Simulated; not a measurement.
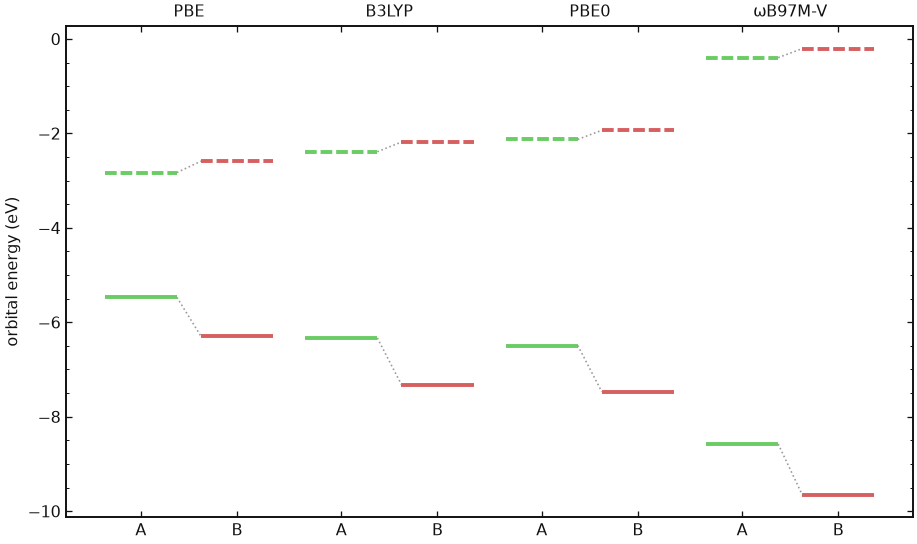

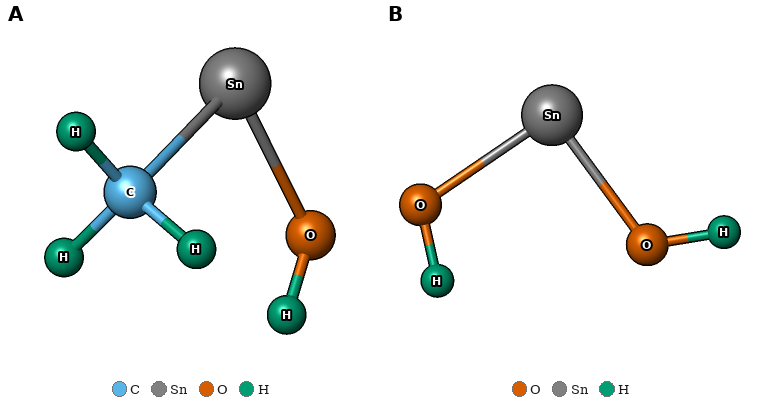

One change: A, CH₄OSn (SMILES [CH3][Sn][OH]), becomes B, SnH₂O₂ (SMILES [OH][Sn][OH]). CH₃ on Sn is replaced by OH. HOMO (solid) and LUMO (dashed) computed in def2-TZVPP at PBE0-D4/def2-TZVP geometries, both minima by their frequencies, gas phase.

**What does the change do to HOMO and LUMO?**

PBE: the HOMO falls by 0.83 eV, the LUMO rises by 0.24 eV, and the separation goes from 2.64 to 3.71 eV. B3LYP: the HOMO falls by 0.99 eV, the LUMO rises by 0.21 eV, and the separation goes from 3.94 to 5.14 eV. PBE0: the HOMO falls by 0.98 eV, the LUMO rises by 0.19 eV, and the separation goes from 4.37 to 5.54 eV. ωB97M-V: the HOMO falls by 1.08 eV, the LUMO rises by 0.19 eV, and the separation goes from 8.18 to 9.45 eV.

**Do the functionals agree on the effect?**

They agree on the direction for both levels; the HOMO shift lies between −1.08 and −0.83 eV and the LUMO shift between 0.19 and 0.24 eV, while the separations themselves differ by up to 5.7 eV between functionals.

Note: core potentials past krypton; spin-orbit coupling is left out, and with Sn it can shift these values.
